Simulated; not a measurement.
Run report: GeSb, single-point calculation

GeSb (slab, 4 atoms in the cell), computed with DFT PBE+D3(BJ), scalar-relativistic, plane waves, PAW, PAW set soft_1, no spin polarisation.

Figures and captions count atoms from 1; the log counts them from 0 in places.

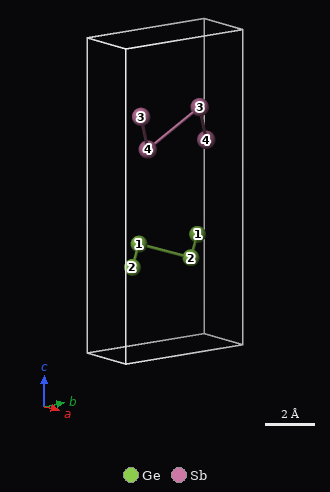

*The structure as given in the input (ball-and-stick view of the 1 × 2 repeat of the cell, with the vacuum cut short, seen slightly off an axis; atoms are numbered from 1 in the order of the input).*

Near neighbours in the crystal (not all of them lie inside the picture): Ge has 3 Ge at 2.43 Å; Sb has 3 Sb at 2.86 Å.

### Summary

| quantity | value |
| --- | --- |
| outcome | converged |
| electrons treated | 58 |
| free energy | −21559.0392 eV |
| work function, top face | 4.47 eV |
| work function, bottom face | 4.54 eV |
| Fermi energy | 0.639 eV |
| gap on the k-point mesh | 0.03 eV |
| work function (upper face) | 4.47 eV |
| largest force (length of the vector) | 0.240 eV/Å |
| hardware | 1 thread of Arm Neoverse V1, 24 GiB of memory available, shared host |
| wall time | 36 s |
| peak memory | 0.59 GiB |

### Input
```yaml
crystal:
  lattice:
    - [4.0457706693, 0.0, 0.0]
    - [-2.0228853346, 3.5037401775, 0.0]
    - [0.0, 0.0, 19.8341998421]
  atoms:
    - { symbol: Ge, position: [0.3333333333, 0.6666666667, 0.2613798927] }
    - { symbol: Ge, position: [0.6666666667, 0.3333333333, 0.226880844] }
    - { symbol: Sb, position: [1.5555555556, 0.5555555556, 0.536154719] }
    - { symbol: Sb, position: [1.2222222222, 0.8888888889, 0.4529681609] }
basis:
  ecutwfc: 420
kpoints:
  mp_grid: { grid: [9, 9, 1] }
hamiltonian:
  xc: pbe
  pseudopotentials: { kind: paw, paw: { folder: soft_1 } }
  dispersion: d3bj
scf:
  occupations: { method: gaussian, width: 0.1 }
output:
  forces: true
  eigenvalues: true
efield:
  axis: 3
  dipole_correction: true
  ramp_width: 0.04
```

Run as:
```bash
dft run input.yaml --threads 1 --pin off --max-ram 3072MiB --backend cpu --events-out ev --progress --plain --runs-dir out
```

### What the program printed
```
Engine: dft, aarch64-unknown-linux-gnu
Pseudopotentials: kind: paw
Pseudopotential: Ge, paw, valence charge 14, recommended cutoff 420 eV (normal), [file]
Pseudopotential: Sb, paw, valence charge 15, recommended cutoff 420 eV (normal), [file]
Functional definition: PBE
  parameter kappa = 0.804
  parameter beta = 0.06672455060314922
  exchange = pbe_x(kappa = kappa, mu = beta*pi^2/3)
  correlation = pbe_c(beta = beta)
Crystal: 4 atoms, lattice volume = 281.156 Å³
Basis set: ecut = 420 eV, 5539 PW (Γ), exchange–correlation on 60×60×270 points (8 copies of the dense FFT grid, shifted against one another)
Bands: 35, of which v1, the nominal top of the filled ones, is band 29 counted from 1 (28 counted from 0)
Symmetry: 1 space group operations
Space group: P1 (ITA 1), of the structure as read, at distance tolerance 6.6e-5 Å
k-points: 41 of 81 (time reversal used)
Non-local potential: Ge, projectors of the file, l = 0: 2, l = 1: 2, l = 2: 3, l = 3: 1
Non-local potential: Sb, projectors of the file, l = 0: 2, l = 1: 2, l = 2: 2, l = 3: 1
PAW form: soft (Blöchl's): semilocal exchange-correlation on the pseudo side does not see the compensation charge
PAW one-centre angular grid: Ge, 590 points (default); XC on 64 Gauss nodes
PAW one-centre angular grid: Sb, 590 points (default); XC on 64 Gauss nodes
Initial wavefunctions: pseudopotential atomic-orbital guess
Functional: x = pbe(κ = 0.804, μ = 0.2195149727645171), c = pbe(β = 0.06672455060314922)
iter 1 solved again at ethr=1.44e-3 eV; its pass at ethr=3.10e-3 eV (dr2=8.34e-1 eV) is discarded
SCF iter   1: F=—  HF=-21559.190593 eV  |F-HF|=—  |Δ(HF+E_count)|=         —  Δρ=1.54e-2  dr2=8.37e-1  ethr=1.44e-3  p=-0.000 e·Å  D=-1.58e-7 V/Å  ΔV_dip=0.00 eV  dr2_dipole=5.09e-2  V_vac-E_F(+/−)=5.45/5.45 eV  ⟨swp⟩=1.0  Hψ=8186  notcnv=0
efield: sawtooth ramp at fractional position 0.8615 (placed from the atoms, in the widest stretch of the axis that holds none; the zero of the levels goes with the place), width 0.0400; the density the first Hamiltonian is built on has a dipole p = -0.000 e·Å; the dipole correction subtracts the counter field D = -1.58e-7 V/Å, which shifts the + side's vacuum level by +0.00 eV against the − side's; the planar-averaged density in the ramp window peaks in size at 8.7e-7 e/Å³
preconditioner: auto → LDOS  [insulator: Δε(μ)=0.167 eV  Ē_g=7.722 eV  σ=0.100 eV  W_gap=0.76  n_scr=54 (ndim 8)  ℏωp=9.4 eV  f_vac=0.502  D(μ)=0.36/eV (n_scr^D=2)  ε∞_Penn≈2.5  β→1.0]
SCF iter   2: F=—  HF=-21559.066392 eV  |F-HF|=—  |Δ(HF+E_count)|=   1.24e-1  Δρ=3.54e-3  dr2=1.28e-1  ethr=1.44e-3  p=0.027 e·Å  D=1.72e-2 V/Å  ΔV_dip=-0.34 eV  dr2_dipole=2.08e-2  V_vac-E_F(+/−)=3.96/4.31 eV  ⟨swp⟩=3.8  Hψ=3174  notcnv=0  defer=25
SCF iter   3: F=—  HF=-21559.132805 eV  |F-HF|=—  |Δ(HF+E_count)|=   6.64e-2  Δρ=4.83e-3  dr2=7.49e-1  ethr=2.21e-4  p=-0.048 e·Å  D=-3.06e-2 V/Å  ΔV_dip=0.61 eV  dr2_dipole=1.61e-1  V_vac-E_F(+/−)=5.19/4.59 eV  ⟨swp⟩=3.0  Hψ=3031  notcnv=0  defer=50  recentre
SCF iter   4: F=—  HF=-21559.039754 eV  |F-HF|=—  |Δ(HF+E_count)|=   9.31e-2  Δρ=1.04e-3  dr2=8.90e-3  ethr=2.21e-4  p=0.014 e·Å  D=8.74e-3 V/Å  ΔV_dip=-0.17 eV  dr2_dipole=2.43e-3  V_vac-E_F(+/−)=4.36/4.53 eV  ⟨swp⟩=3.0  Hψ=2021  notcnv=0  defer=50
SCF iter   5: F=—  HF=-21559.039278 eV  |F-HF|=—  |Δ(HF+E_count)|=   4.76e-4  Δρ=2.38e-4  dr2=5.07e-4  ethr=1.53e-5  p=0.006 e·Å  D=3.77e-3 V/Å  ΔV_dip=-0.07 eV  dr2_dipole=1.41e-5  V_vac-E_F(+/−)=4.46/4.54 eV  ⟨swp⟩=1.2  Hψ=1764  notcnv=0  defer=50
SCF iter   6: F=—  HF=-21559.039222 eV  |F-HF|=—  |Δ(HF+E_count)|=   5.64e-5  Δρ=6.78e-5  dr2=9.19e-6  ethr=8.74e-7  p=0.005 e·Å  D=3.17e-3 V/Å  ΔV_dip=-0.06 eV  dr2_dipole=2.55e-6  V_vac-E_F(+/−)=4.48/4.54 eV  ⟨swp⟩=2.0  Hψ=1755  notcnv=0  defer=50
SCF iter   7: F=—  HF=-21559.039245 eV  |F-HF|=—  |Δ(HF+E_count)|=   2.33e-5  Δρ=1.81e-5  dr2=2.22e-6  ethr=1.58e-8  p=0.005 e·Å  D=3.46e-3 V/Å  ΔV_dip=-0.07 eV  dr2_dipole=3.89e-7  V_vac-E_F(+/−)=4.47/4.54 eV  ⟨swp⟩=2.0  Hψ=2453  notcnv=0  defer=50
SCF iter   8: F=-21559.039246 eV  HF=-21559.039246 eV  |F-HF|=7.71e-8  |Δ(HF+E_count)|=   4.51e-7  Δρ=4.74e-6  dr2=6.01e-8  ethr=1.72e-10  p=0.005 e·Å  D=3.50e-3 V/Å  ΔV_dip=-0.07 eV  dr2_dipole=1.02e-8  V_vac-E_F(+/−)=4.47/4.54 eV  ⟨swp⟩=11.6  Hψ=7670  notcnv=0
SCF 1 converged in 8 iterations: F = -21559.039246 eV  dr2 = 6.01e-8
  greatest PAW one-centre occupation: 0.998 electrons in one spin orbital (limit 2), on the Ge atom at site 0 (counted from 0), in its partial waves of l = 2
SCF converged after 8 iterations
Free energy (F): -21559.039246 eV
Harris-Foulkes:  -21559.039246 eV  (|F-HF|=7.71e-8)
Internal energy: -21559.036486 eV  (E = F + TS)
E sigma→0 (E₀):  -21559.037866 eV
Entropy (-TS):   -0.002759 eV (-0.690 meV/atom)
Fermi energy:    0.639048 eV
Dipole field:    D = 0.003612 V/Å  (p = 0.005612 e·Å, saw-weighted, corrected)
Work function:   Φ+ = 4.4704 eV   Φ− = 4.5420 eV
Levels:          The Fermi level and band energies are counted from a zero that moves with the ramp; work functions are not
--- Per-component energies (eV) ---
  E_band       = -1112.387581
  E_kinetic    = 507.405572
  E_local      = -30179.278794  (includes V_loc(G=0)·N_el)
  E_nonlocal   = 1211.406038
  E_hartree    = 14473.020636
  E_xc         = -338.797794
  E_vxc        = -308.330687  (∫ρ·V_xc dr)
  E_paw        = -13109.716041  (= ΣΔE_a)
  E_vpaw       = -1289.655250  (= ΣTr[D̂ρ^β])
  E_aug_tail   = 0.000301  (compensation charges beyond the density's cutoff)
  E_efield     = 0.000010  (sawtooth field / dipole correction)
  E_vefield    = 0.032653  (∫n·V_field dr)
  E_ewald      = 5877.915449
  E_disp       = -0.991864  (pairwise vdW)
  E_smearing   = -0.002759  (= −TS)
  E_closure    = -0.000000  (closes the sum)
  Σ components = -21559.039246   (vs F -21559.039246, Δ=0.00e0)
--- Forces (eV/Å), atoms counted from 1 ---
  atom   1  Ge    -0.00980999    -0.00167208     0.15556178
  atom   2  Ge     0.00299476     0.01760850     0.01754105
  atom   3  Sb    -0.01351239     0.00795352     0.06456795
  atom   4  Sb     0.02032894    -0.02389039    -0.23771059
  max |Σ_I F_I| component: 3.98e-5 eV/Å
--- Band table (eV; the first three rows and the last of 41) ---
  k-point 0: bands = ["-28.2625", "-28.2620", "-28.1820", "-28.1819", "-28.1434", "-28.0671", "-28.0670", "-28.0322", "-27.9826", "-27.9822", "-23.8351", "-23.8335", "-23.7875", "-23.7861", "-23.7857", "-23.7163", "-23.6077", "-23.6061", "-23.5727", "-23.5712", "-11.1515", "-10.5667", "-6.1101", "-2.9139", "-0.3740", "0.2006", "0.2054", "0.4529", "0.4563", "1.1752", "2.1390", "3.2369", "3.2491", "3.5277", "4.5084"]
  k-point 1: bands = ["-28.2611", "-28.2556", "-28.1812", "-28.1777", "-28.1412", "-28.0699", "-28.0675", "-28.0338", "-27.9906", "-27.9826", "-23.8401", "-23.8393", "-23.7988", "-23.7797", "-23.7703", "-23.7089", "-23.6205", "-23.6192", "-23.5634", "-23.5598", "-11.0133", "-10.4327", "-6.0884", "-3.0363", "-1.0835", "-0.6756", "-0.2149", "-0.0539", "0.1487", "2.3239", "2.5493", "3.1040", "3.5195", "3.8128", "4.4446"]
  k-point 2: bands = ["-28.2585", "-28.2364", "-28.1797", "-28.1659", "-28.1339", "-28.0782", "-28.0697", "-28.0385", "-28.0125", "-27.9836", "-23.8495", "-23.8472", "-23.8106", "-23.7676", "-23.7557", "-23.6895", "-23.6414", "-23.6388", "-23.5548", "-23.5409", "-10.6069", "-10.0366", "-6.1360", "-3.9268", "-2.1753", "-1.5101", "-0.5862", "-0.4215", "-0.1711", "1.8414", "2.5303", "3.1667", "3.8995", "4.2279", "5.1178"]
  k-point 40: bands = ["-28.2543", "-28.1941", "-28.1679", "-28.1427", "-28.1129", "-28.1033", "-28.0782", "-28.0673", "-28.0424", "-27.9866", "-23.8612", "-23.8485", "-23.8306", "-23.7578", "-23.7333", "-23.6719", "-23.6615", "-23.6466", "-23.5692", "-23.5086", "-9.5048", "-8.9427", "-6.9986", "-6.0552", "-2.8235", "-1.8220", "-1.7081", "-0.9403", "-0.4884", "1.7854", "2.2756", "3.1208", "3.3074", "3.8452", "5.6040"]
```

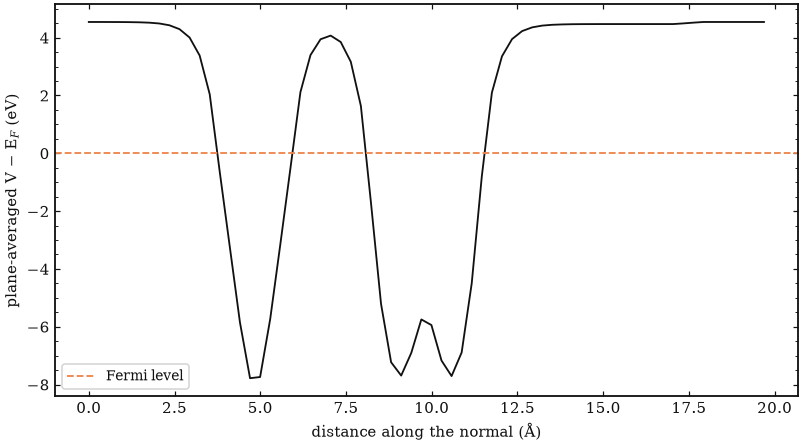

*Plane average of the electrostatic potential energy of an electron across the cell, from the Fermi level.*

The vacuum level lies 4.47 eV above the Fermi level on the upper side and 4.54 eV on the lower.

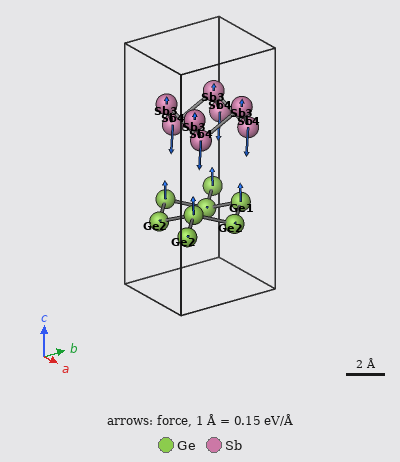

*Forces on the atoms as blue arrows (ball-and-stick view of the 2 × 2 repeat of the cell, with the vacuum cut short, seen slightly off an axis; atoms are numbered from 1 in the order of the input).*

The largest act on Sb4 (0.24 eV/Å); Ge1 (0.16 eV/Å). The geometry is not a stationary point of this energy.
